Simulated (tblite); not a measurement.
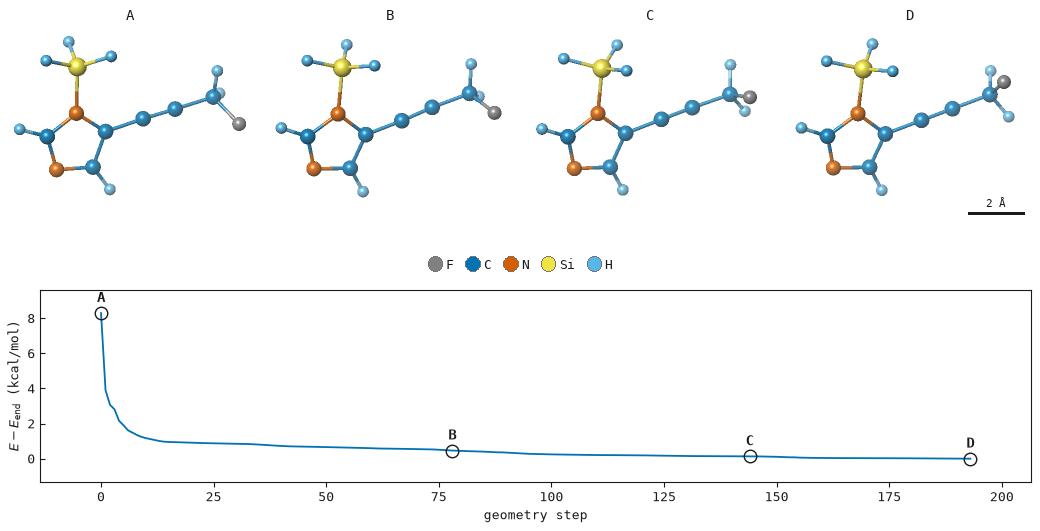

Frames of a relaxation of C$_{6}$H$_{7}$FN$_{2}$Si, marked on the history of the run. The picture is a ball-and-stick view, seen at a tilt.

All numbers below come from tblite 0.8.0, GFN2-xTB geometry optimisation, gas phase. 

**What happens along the run?**

After 193 geometry steps the energy has fallen by 8.30 kcal/mol. The F atom moves most after the best rigid fit: 1.75 Å. Largest moves by element: F 1.75 Å, H 1.33 Å, Si 0.26 Å, C 0.18 Å, N 0.14 Å. Some distances before and after: C–N 1.337 → 1.383 Å, C–N 1.344 → 1.299 Å, C–C 1.441 → 1.398 Å, C–F 1.417 → 1.381 Å. Among the angles between lasting bonds that change: H–Si–H 104.4° → 112.7°, N–Si–H 114.9° → 107.1°, H–Si–H 106.2° → 113.2°. Groups turn about N–Si by about 25°. From step 0 to 78: an H atom moves most (0.66 Å), energy −7.84 kcal/mol. From step 78 to 144: an H atom moves most (0.68 Å), energy −0.33 kcal/mol. From step 144 to 193: the F atom moves most (0.57 Å), energy −0.13 kcal/mol.

```csv
step,"E − E(0), kcal/mol"
0,0.00
1,-4.40
2,-5.23
3,-5.49
4,-6.14
5,-6.40
6,-6.68
7,-6.82
8,-6.95
9,-7.06
10,-7.13
20,-7.39
29,-7.44
39,-7.56
49,-7.63
58,-7.69
68,-7.74
77,-7.82
87,-7.92
97,-8.03
106,-8.08
116,-8.10
126,-8.13
135,-8.16
145,-8.17
154,-8.22
164,-8.26
174,-8.27
183,-8.28
193,-8.30
```

The GFN2-xTB geometry optimisation behind this (17 atoms in its input) needed 2.6 s (wall time) on one thread of Arm Neoverse N1, with a peak memory of 0.18 GiB. The host was shared with other jobs, which can slow a run.
